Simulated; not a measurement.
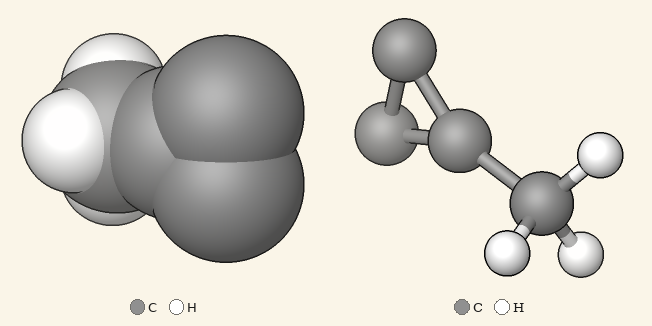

The same structure drawn twice, from different directions.

Charge −1, singlet. Computed geometry: PBE0-D4/def2-TZVPD optimisation. No frequency run is at hand to confirm it as a minimum.

Identify the structure.

The species is C4H3(-). Coordination, clear cases only: 1 C tetrahedral.

Time and hardware: the PBE0-D4/def2-TZVPD run behind this (7 atoms in its input) needed 14 s (wall time) on 2 threads of Arm Neoverse V2. The host was shared, so the time is rough. The program was a development build.
